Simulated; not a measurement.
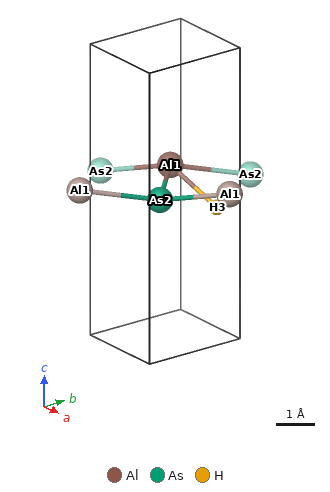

**Figure 1.** The starting structure (ball-and-stick view of the cell of the calculation, with the vacuum cut short, seen slightly off an axis; neighbours outside the cell are drawn fainter; atoms are numbered from 1 in the order of the input). An atom can appear more than once, as a periodic image.

**AlAsH: geometry relaxation**

System: AlAsH (slab, 3 atoms in the cell).
Method: DFT PBE+D3(BJ), scalar-relativistic, plane waves, PAW, PAW set soft_1.

The input holds or restrains some coordinates. Forces given for the steps count only the free coordinates.

Input file:
```yaml
crystal:
  lattice:
    - [4.0381638224, 0.0, 0.0]
    - [-2.0190819112, 3.4971524548, 0.0]
    - [0.0, 0.0, 15.9586387598]
  atoms:
    - { symbol: Al, position: [0.3333333333, 0.6666666667, 0.27938716] }
    - { symbol: As, position: [0.6666666667, 0.3333333333, 0.2506479444] }
    - { symbol: H, position: [0.7777777778, 0.8888888889, 0.2192316533], spin: 1.0 }
basis:
  ecutwfc: 420
kpoints:
  mp_grid: { grid: [9, 9, 1] }
hamiltonian:
  xc: pbe
  pseudopotentials: { kind: paw, paw: { folder: soft_1 } }
  dispersion: d3bj
scf:
  occupations: { method: gaussian, width: 0.05 }
output:
  forces: true
  eigenvalues: true
  populations: true
magnetization:
  spin_polarized: true
relax:
  adjacent_minimum: "off"
  f_tol: 0.025
  max_steps: 30
  constraints: [{ sites: [] }, { sites: [2], fix: xy }]
efield:
  axis: 3
  dipole_correction: true
  ramp_width: 0.04
```

Run on 1 thread of Arm Neoverse N1, 98 GiB of memory available, shared host.

Run as:
```bash
dft run input.yaml --threads 1 --pin off --max-ram 3072MiB --backend cpu --events-out ev --progress --plain --runs-dir out
```

What the program printed:
```
Error: invalid value for `relax.constraints`: `sites: []` names no atom of the resolved cell
```

Outcome:

| quantity | value |
| --- | --- |
| outcome | refused by the program |

What went wrong:

The program refused the input: “invalid value for `relax.constraints`: `sites: []` names no atom of the resolved cell”

The PBE+D3(BJ) relaxation behind this (3 atoms in its input) lasted 0.09 s of wall time on one thread of Arm Neoverse N1. The machine was shared with other jobs. The program was a development build.
